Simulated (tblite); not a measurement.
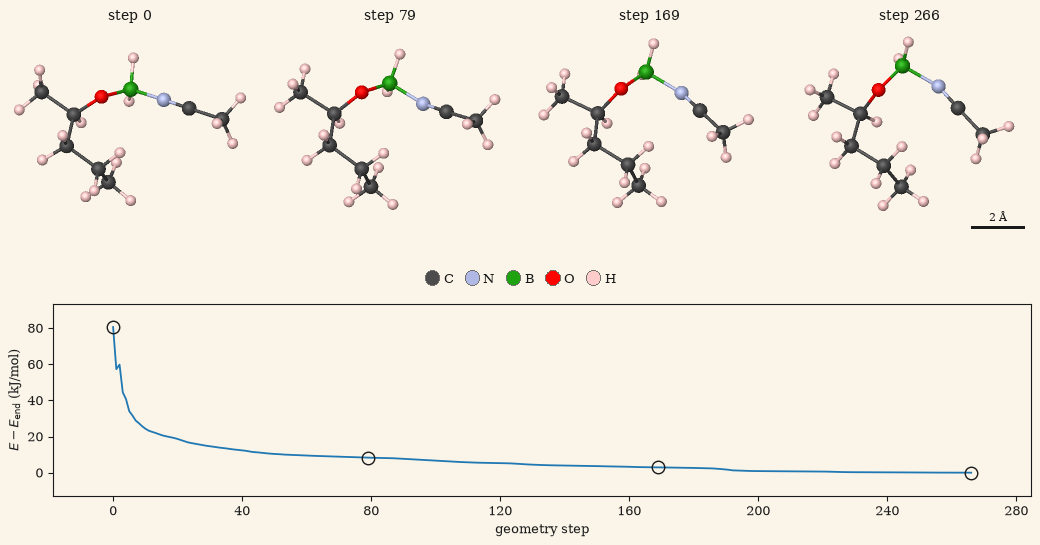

Frames of a relaxation of C7H16BNO, marked on the history of the run. A ball-and-stick model, seen at a tilt.

Level of theory: GFN2-xTB geometry optimisation, gas phase in tblite 0.8.0. 

Q: What happens along the run?

A: Over 266 geometry steps the energy falls by 80.5 kJ/mol. The largest moves after the best rigid fit, 1.74 Å, are those of H atoms. Largest moves by element: H 1.74 Å, C 1.23 Å, B 1.07 Å, N 0.59 Å, O 0.35 Å. Near-neighbour distances that change, for instance: B–N 1.506 → 1.589 Å, C–C 1.488 → 1.430 Å, C–C 1.499 → 1.536 Å, C–H 1.126 → 1.092 Å. Bond angles that change, for instance: C–N–B 178.6° → 157.7°, H–B–H 105.8° → 115.9°, N–B–H 112.0° → 103.3°. Among other motions, groups turn about C–C by about 40°, B–O by about 40°, C–O by about 25°. From step 0 to 79: an H atom moves most (0.85 Å), energy −72.2 kJ/mol. From step 79 to 169: an H atom moves most (1.05 Å), energy −5.39 kJ/mol. From step 169 to 266: an H atom moves most (1.03 Å), energy −2.92 kJ/mol.

```tsv
step	E − E(0), kJ/mol
0	0.00
1	-23.29
2	-20.77
3	-36.11
4	-39.85
5	-46.51
6	-48.93
7	-51.71
8	-53.19
9	-54.86
10	-56.21
23	-63.67
37	-67.62
50	-70.19
64	-71.35
77	-72.13
91	-73.04
104	-74.28
118	-75.23
131	-76.20
145	-76.70
158	-77.20
172	-77.69
185	-78.13
199	-79.66
212	-79.80
226	-80.20
239	-80.35
253	-80.49
266	-80.55
```

Time and hardware: the GFN2-xTB geometry optimisation behind this (26 atoms in its input) took 2.6 s of wall time on one thread of Arm Neoverse V1, with a peak memory of 0.18 GiB. The host was shared with other jobs, which can slow a run.
